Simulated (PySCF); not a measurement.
Consider C$_{6}$H$_{7}$ClO$_{2}$Si.

Input file:

```
{"job": {"kind": "nmr", "xc": "PBE0", "basis": "pcSseg-1"}, "charge": 0, "multiplicity": 1}
C     -0.867599    -2.055531     0.299518
C     -0.093700    -0.803305     0.119988
O      1.238800    -0.866116     0.172801
C      1.711146     0.393743     0.000990
C      3.117019     0.677069    -0.004006
O      3.646122     1.738504    -0.134475
Cl     4.095323    -0.788726     0.213486
C      0.648425     1.260532    -0.163968
C     -0.528431     0.491323    -0.090030
Si    -2.299825     1.085986    -0.257084
H     -0.237833    -2.912280     0.073555
H     -1.210243    -2.143895     1.330822
H     -1.739987    -2.054317    -0.348802
H      0.724462     2.316801    -0.321461
H     -2.277472     2.527949    -0.488150
H     -3.018477     0.757582     0.976415
H     -2.914725     0.386710    -1.389510
```

Command:

```sh
OMP_NUM_THREADS=1 python probes_run.py task.json out
```

Geometry: GFN2-xTB.

Theory: PBE0/pcSseg-1, SCF density, gas phase, non-relativistic in PySCF.

Q: What will maps of the electron density and electron localisation function show?

A: C–O (1.19 Å): the density is about 3.4 e/Å³ at the midpoint; the ELF peaks at about 0.85 between the atoms (a short, multiple covalent bond).
C–C (1.38 Å): ρ at the midpoint is about 2.1 e/Å³; the ELF peaks at about 0.95 between the atoms, as expected for localised, covalent bonding.
C–Cl (1.78 Å): ρ is about 1.4 e/Å³ halfway; the ELF peaks at about 0.85 between the atoms; a shared electron pair.
C–Si (1.88 Å): ρ at the midpoint is about 0.93 e/Å³; the ELF peaks at about 0.95 between the atoms; a shared electron pair.

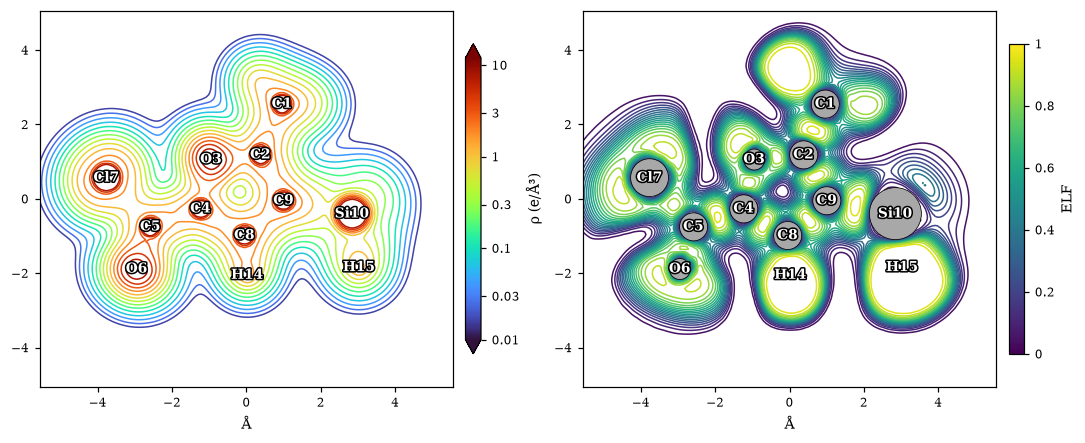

Computed electron density and electron localisation function on the plane of atoms C5, C4 and C8, in this order. Grey discs cover the atomic cores in the ELF map. 

Time and hardware: the PBE0/pcSseg-1 NMR shielding run behind this (17 atoms in its input) needed 58 s (wall time) on one thread of Arm Neoverse V1, with a peak memory of 0.93 GiB. The host was shared with other jobs.
